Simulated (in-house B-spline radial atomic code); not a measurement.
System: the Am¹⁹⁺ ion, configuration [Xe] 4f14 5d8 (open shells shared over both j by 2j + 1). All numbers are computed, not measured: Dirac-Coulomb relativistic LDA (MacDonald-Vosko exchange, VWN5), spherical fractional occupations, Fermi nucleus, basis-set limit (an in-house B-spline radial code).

Wanted: the radial probability densities P² (large components) of 5p1/2, 5d5/2 and 5p3/2, each times its occupation.

5p1/2: outer maximum at 0.606 bohr, ⟨r⟩ = 0.632 bohr, 3 nodes, eigenvalue −657.8 eV; 5p3/2: outer maximum at 0.673 bohr, ⟨r⟩ = 0.700 bohr, 3 nodes, eigenvalue −584.4 eV; 5d5/2: outer maximum at 0.729 bohr, ⟨r⟩ = 0.767 bohr, 2 nodes, eigenvalue −468.2 eV.

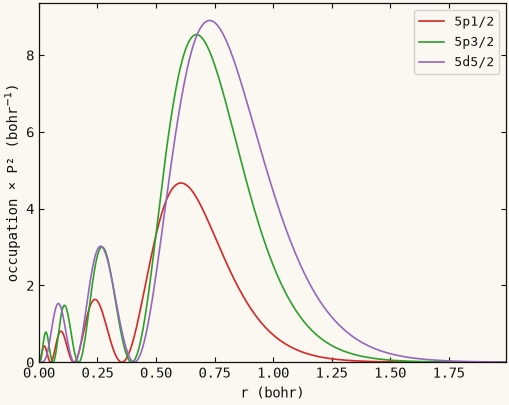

Timing: the run behind this took 1.5 s of wall time on one thread (processor not recorded).
